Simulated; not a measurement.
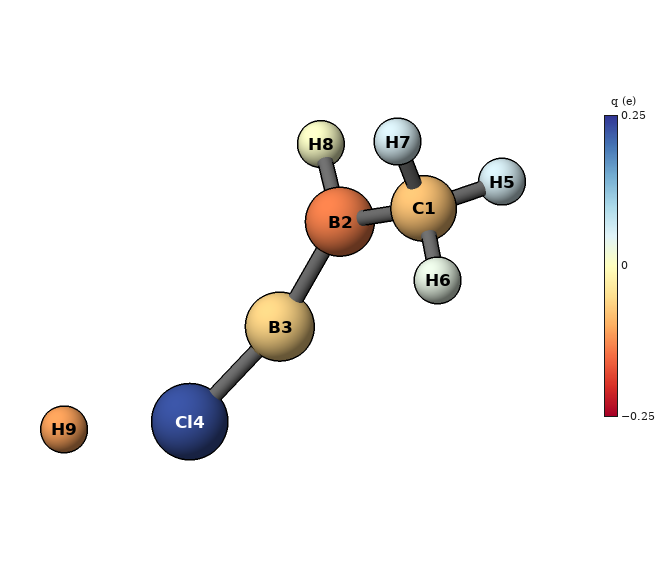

Atoms are coloured by their Mulliken charges. Computed geometry: PBE-D4/def2-SVP optimisation. No frequency run is at hand to confirm it as a minimum. Properties computed with RKS PBE-D4/def2-SVP.

Which atom carries the highest charge (most positive or least negative)?

Answer. Cl4 (0.23 e).

And the lowest?

Answer. B2 (−0.13 e).

Give the Mulliken charges atom by atom.

| atom | value (e) |
| --- | --- |
| C1 | −0.08 |
| B2 | −0.13 |
| B3 | −0.06 |
| Cl4 | 0.23 |
| H5 | 0.06 |
| H6 | 0.03 |
| H7 | 0.06 |
| H8 | 0.01 |
| H9 | −0.11 |

Mulliken values depend strongly on the basis set and can even reverse the polarity of a bond.

Timing: the run behind this (9 atoms in its input) took 44 s on 2 threads of Arm Neoverse V1. The host was shared with other jobs. The program was a development build.
